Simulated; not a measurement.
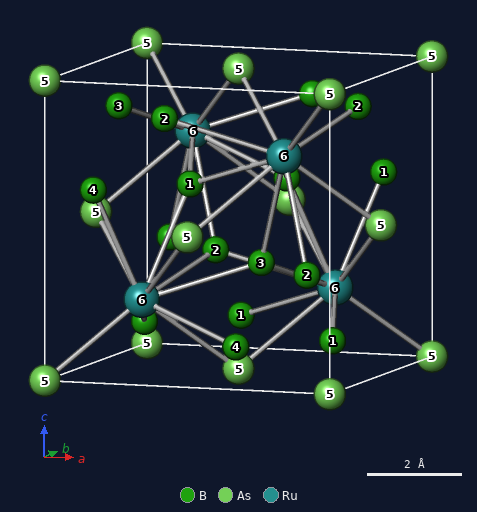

This is the input geometry for a relaxation of solid B$_{4}$AsRu (a generated structure, set up in F-43m) (coarse preliminary run). Style: ball-and-stick. Shown: the conventional cell (4 times the calculation's cell), slightly off an axis. Lengths and directions refer to the drawn axes.

Theory: DFT PBE, scalar-relativistic, plane waves, PAW.

Input
```yaml
crystal:
  lattice:
    - [0.0, 3.2493674, 3.2493674]
    - [3.2493674, 0.0, 3.2493674]
    - [3.2493674, 3.2493674, 0.0]
  atoms:
    - { symbol: B, position: [0.87545499, 0.37484834, 0.37484834] }
    - { symbol: B, position: [0.37484834, 0.37484834, 0.37484834] }
    - { symbol: B, position: [0.37484834, 0.87545499, 0.37484834] }
    - { symbol: B, position: [0.37484834, 0.37484834, 0.87545499] }
    - { symbol: As, position: [0.0, 0.0, 0.0] }
    - { symbol: Ru, position: [0.75, 0.75, 0.75] }
basis:
  ecutwfc: 420
kpoints:
  mp_grid: { grid: [4, 4, 4] }
hamiltonian:
  xc: pbe
scf:
  occupations: { method: gaussian, width: 0.1 }
  lower_state_search: "off"
output:
  forces: true
  stress: true
  eigenvalues: true
relax:
  adjacent_minimum: "off"
  f_tol: 0.04
  max_steps: 70
  cell: { stress_tol: 0.4 }
```

Command:
```bash
dft run input.yaml --threads 1 --pin off --max-ram 2048MiB --backend cpu --events-out ev --progress --plain --runs-dir out
```

### What does the optimiser find from here?

The largest moves relative to the cell, 0.17 Å, are those of B1, B2, B3 and B4. B2 goes along [−1 1 −1]. As and Ru stay in place. Cell: a = b = c 6.499 → 6.103 Å (−6.1 %). Volume −17.2 %. Near-neighbour distances that change, for instance: B1–B2 2.295 → 1.876 Å, As5–Ru6 2.814 → 2.643 Å, B1–Ru6 2.695 → 2.566 Å. Among the angles between lasting bonds that change: Ru6–B2–Ru6 117.0° → 114.5°. The space group stays F-43m (No. 216). The energy falls by 1.609 eV per cell of the calculation in 6 accepted moves (9 points after the start). The largest force component goes from 0.06 to 0.0009 eV/Å. Pressure: −28.01 GPa at the start and −0.01 GPa at the end. The line search rejected the trial step at point 5 of the run, counted from 0. The SCF was repeated twice at an unchanged geometry on a basis and grid sized afresh for the cell, which shifted the energy by 6.9 meV per cell of the calculation at most. Cost: 34 s on 1 thread of Arm Neoverse N1, with other jobs on the host, peak memory 0.34 GiB.

The structure at the end:

```xyz
6
Lattice="0.0000 3.0514 3.0514 3.0514 0.0000 3.0514 3.0514 3.0514 0.0000" Properties=species:S:1:pos:R:3 pbc="T T T"
B     2.1888    3.9140    3.9140
B     2.1888    2.1888    2.1888
B     3.9140    2.1888    3.9140
B     3.9140    3.9140    2.1888
As    0.0000    0.0000    0.0000
Ru    4.5771    4.5771    4.5771
```

After the run, drawn alike:

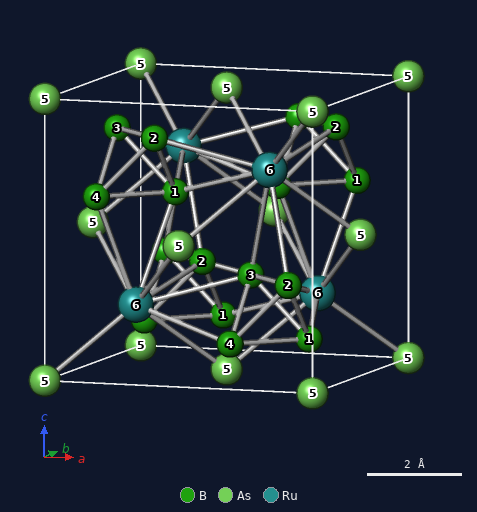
